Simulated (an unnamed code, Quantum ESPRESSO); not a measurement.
# 1T-SnSe2, 3 layers, AA stacking: the dipole at a withheld member of a series

How the rows were computed: Quantum ESPRESSO 7.5, PBE, GBRV ultrasoft. Cell and atoms are relaxed without a field with a D3(BJ) correction and then held. Sawtooth field with dipole correction, 17 Å of vacuum in the starting cell, Fermi-Dirac smearing of 0.002 Ry; bands along a path at each field. The series steps the field along the normal.

| field along the normal | dipole (e Å) |
| --- | --- |
| 0 V/Å | 0.000 |
| 0.05 V/Å | 0.057 |
| 0.1 V/Å | 0.115 |
| 0.2 V/Å | 0.229 |
| 0.3 V/Å | 0.344 |

To predict: What is the dipole at 0.4 V/Å?

By hand: The rows at 0.2 V/Å and 0.3 V/Å give a slope of (0.344 − (0.229))/(0.3 − (0.2)) = 1.15, so a straight line gives 0.459 e Å. A parabola through these and the row at 0.1 V/Å gives 0.460 e Å.

**The withheld run.** 0.459 e Å. The line misses by 0.000 and the parabola by +0.001 e Å. Both misses are under 5 % of the step from the nearer row.

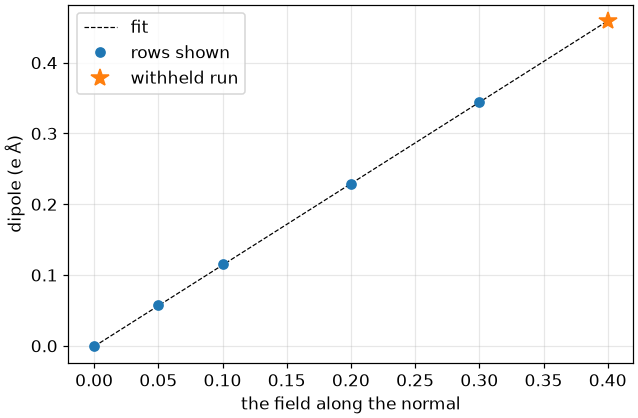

The rows shown, the fit and the withheld run.

Caveats: Ions are held; semilocal gaps are too small; in strong fields empty levels can belong to the vacuum; one stacking. Members without a usable value, or on the other side of zero field or charge, are not listed.

Wall times in the study that this comes from, which may hold more runs than are used here (PBE, SnSe2, 9 atoms), all on 4 MPI ranks of Arm Neoverse V2, shared host:

| program | run | k-mesh | cutoff | runs | wall time |
| --- | --- | --- | --- | --- | --- |
| Quantum ESPRESSO's pw.x | SCF | 6×6×1 | 40 Ry | 11 | 1.8 to 3.6 min each |
| Quantum ESPRESSO's pp.x | post-processing | – | – | 11 | 1 to 1.1 s each |
| Quantum ESPRESSO's pw.x | bands at fixed density | – | 40 Ry | 11 | 2.4 to 2.5 min each |

Each time is that of one step. Some steps read the files of earlier runs, which need not all be listed here.
